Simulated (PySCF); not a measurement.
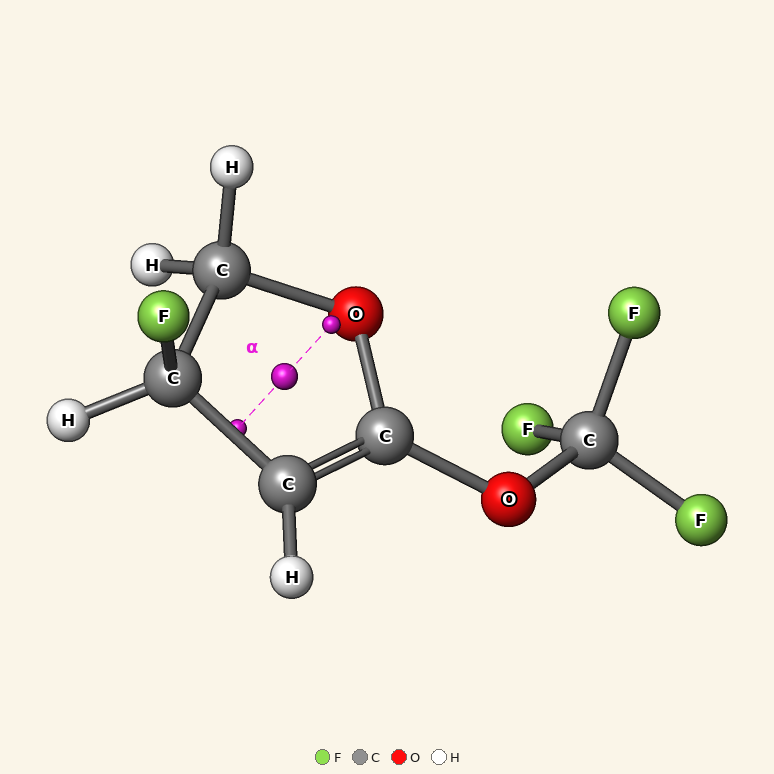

The small points mark where nucleus-independent chemical shifts (NICS) were computed: at the centre of each lettered ring and 1 Å above and below it. The computed structure is the end point of a GFN2-xTB optimisation. No frequency run is at hand to confirm it as a minimum. Method: GIAO PBE0/pcSseg-1 NMR shielding, non-relativistic, gas phase (PySCF 2.14.0).

Give NICS(0), NICS(1) and the out-of-plane component NICS(1)zz for each ring (means of the two sides).

```csv
ring,members,NICS(0),NICS(1),NICS(1)zz
α,C4O,−5.9,−3.0,−3.4
```

Values in ppm.

What do the values say about the ring currents?

Ring α: weak, as in a non-aromatic ring. NICS is one index among several.

Cost: the PBE0/pcSseg-1 NMR shielding run behind this (15 atoms in its input) took 53 s (wall time) on one thread (processor not recorded).
